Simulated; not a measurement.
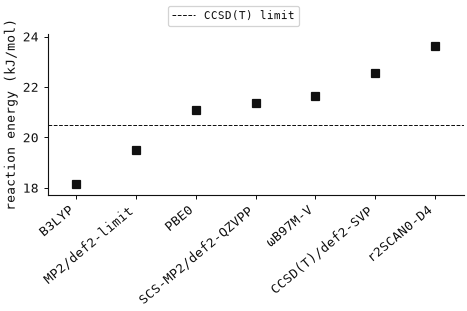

Electronic reaction energy of C₂H₅AlBrF (C[CH2][Al]([F])[Br]) + C₂H₈N₂Si (CN(C)[Si]N) [singlet] → C₂H₇AlFN (C[CH2][Al]([NH2])[F]) + C₂H₆BrNSi (CN(C)[Si]Br) [singlet] (SMILES in brackets) at several levels (functionals in def2-TZVPP unless a basis is named), isolated molecules at PBE0-D4 triple-zeta geometries, minima by their frequencies, no zero-point or thermal terms. The line is frozen-core CCSD(T) at the basis limit (MP2 extrapolated from triple and quadruple zeta, plus CCSD(T) less MP2 in a smaller set). No dispersion term is added to B3LYP and PBE0. The distance of SCS-MP2/def2-QZVPP and CCSD(T)/def2-SVP to the limit includes basis error.

What range do the values span, the line included?

Answer. From 18.1 kJ/mol (B3LYP) to 23.6 kJ/mol (r2SCAN0-D4).

Which level comes closest to the line (CCSD(T) limit), and which misses most?

Answer. Closest PBE0 (21.1 kJ/mol), against 20.5 kJ/mol; farthest r2SCAN0-D4 (23.6 kJ/mol).

Note: no scalar relativity up to krypton; outer-core shells are correlated without core-valence functions, which makes the correlated values less sure; one conformer of each flexible molecule.
